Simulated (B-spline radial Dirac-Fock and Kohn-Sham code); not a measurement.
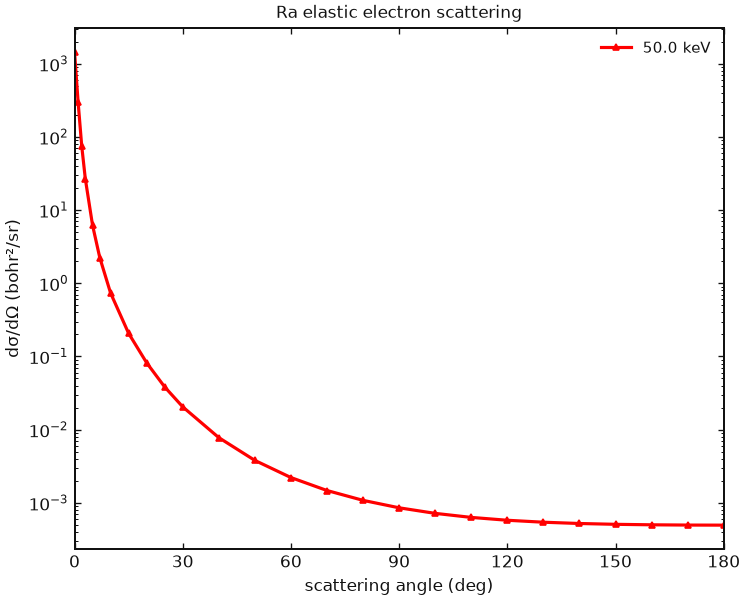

Differential cross section for elastic electron scattering against angle at 50.0 keV, computed at the marked angles. The figure is for atomic Ra. Level of theory: Dirac partial waves in the static Dirac–Fock field with Furness–McCarthy exchange, no polarisation or absorption; calculated with a B-spline radial code.

Describe what the figure shows.

At 50.0 keV the cross section is 1470 bohr²/sr at 0°, 8.5 × 10⁻⁴ at 90° and 4.9 × 10⁻⁴ at 180°, without a marked minimum on this grid; the integral is 1.66 bohr².
